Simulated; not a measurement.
# Run report: SbCl3, single-point calculation

System: SbCl3, SMILES [Cl][Sb]([Cl])[Cl].
Method: HF/def2-SVPD, RHF, core potentials def2-SVPD.

The geometry comes from this level: PBE0-D4/def2-TZVP.

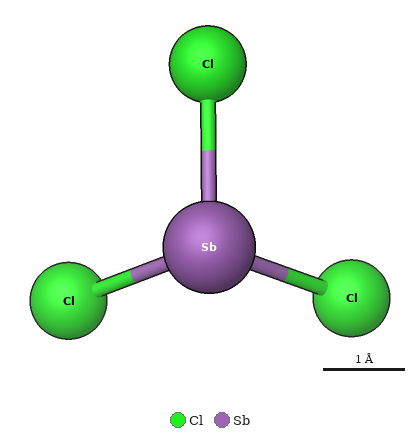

The structure (ball-and-stick view, seen at a tilt). Sticks mark near contacts. Bond lengths as drawn: Cl–Sb 2.33 Å.

## Input file
```yaml
basis:
  gaussian:
    orbitals: def2-SVPD
crystal:
  periodic: [false, false, false]
  atoms:
    - {symbol: Cl, position_ang: [0.486600, 0.283700, 1.965000]}
    - {symbol: Sb, position_ang: [0.805900, -0.223900, -0.290800]}
    - {symbol: Cl, position_ang: [-0.943900, -1.752700, -0.512500]}
    - {symbol: Cl, position_ang: [-0.293000, 1.632500, -1.182100]}
hamiltonian:
  xc: hf
accuracy: high
output: {orbitals: {seedname: orbitals}}
```

Run on 1 thread of Arm Neoverse V1, 24 GiB of memory available, shared host.

Run as:
```bash
dft run molecule.yaml --threads 1 --pin off --max-ram 2610MiB --events-out events.jsonl --progress --plain --runs-dir runs
```

## Log
```
Functional definition: HF
  name "HF"
  exchange = exact_x
  correlation = 0
2259 factors; integrals over basis functions are off by at most 3.2e-9 eV
mean field evaluation 1: about -44010.8659 eV, gradient 2.4e1 eV
mean field evaluation 2: about -44011.1173 eV, gradient 2.5e1 eV
mean field evaluation 4: about -44013.1454 eV, gradient 1.5e0 eV
mean field evaluation 8: about -44013.1885 eV, gradient 1.2e-1 eV
mean field evaluation 16: about -44013.1887 eV, gradient 4.3e-7 eV
mean field -44013.18868137 eV, -1617.4548508295 hartree, gradient 2.7e-8 eV, S^2 0.000000; 0 other end points of the search recorded, 0 dependent functions left out
reference -44013.18868137 eV, -1617.4548508295 hartree; 37, 37 occupied and 76, 76 virtual orbitals, 2259 factors
Total energy: -44013.18868137 eV, -1617.4548508295 hartree
```

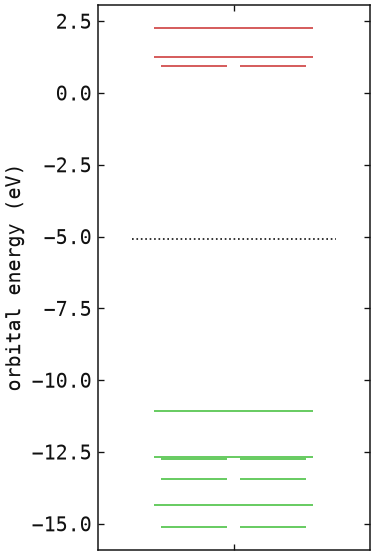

Orbital energies near the frontier; the dotted line parts filled from empty levels, and levels within 0.02 eV of each other stand side by side. Highest filled −11.08 eV, lowest empty 0.92 eV, 12.00 eV apart.

## Results in brief

```json
{"quantity": "outcome", "value": "converged"}
{"quantity": "total energy", "value": "−1617.454851 hartree"}
{"quantity": "basis functions", "value": "113"}
{"quantity": "SCF solution under orbital rotations", "value": "stable"}
{"quantity": "HOMO", "value": "−11.08 eV"}
{"quantity": "LUMO", "value": "0.92 eV"}
{"quantity": "wall time", "value": "7.5 s"}
{"quantity": "peak memory", "value": "0.41 GiB"}
```
